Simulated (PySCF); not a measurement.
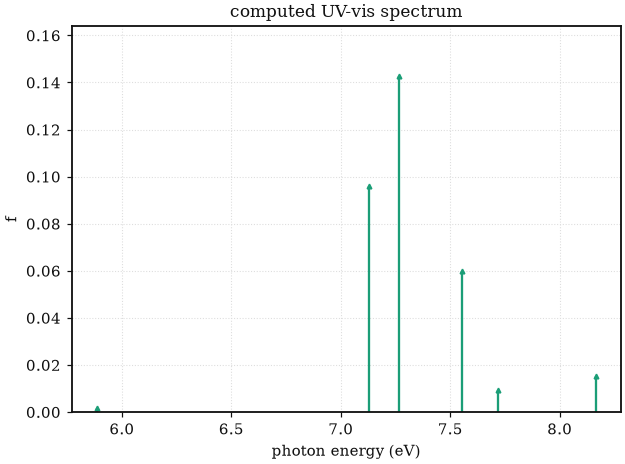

Vertical TDDFT excitations, ωB97X-D/def2-SVPD (IEF-PCM cyclohexane) in PySCF 2.14.0, at a PBE0-D3(BJ)/def2-SVP geometry (no frequency check). The lowest 6 singlet states are shown.

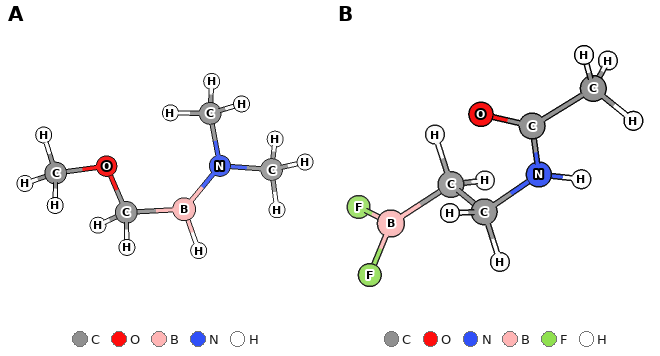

Question: Whose absorption spectrum is this? The candidates are drawn in the second picture.

Answer: Structure B, C₄H₈BF₂NO, SMILES CC(=O)NCCB(F)F. Its lowest singlet lies at 5.88 eV (f = 0.002) and the brightest of those computed is S3 at 7.27 eV (171 nm), f = 0.143, mixed, the largest part being HOMO → LUMO+2 (43 %).

Known limits of this run: one conformer of a flexible molecule; core orbitals are frozen in the response.

Of two timed runs behind this (TDDFT wB97X-D/def2-SVPD; inputs of 17 to 19 atoms), the shorter took 48 s of wall time and the longer 70 s, on one thread of Arm Neoverse V1 or Arm Neoverse V2. The hosts were shared with other jobs, which can slow a run.
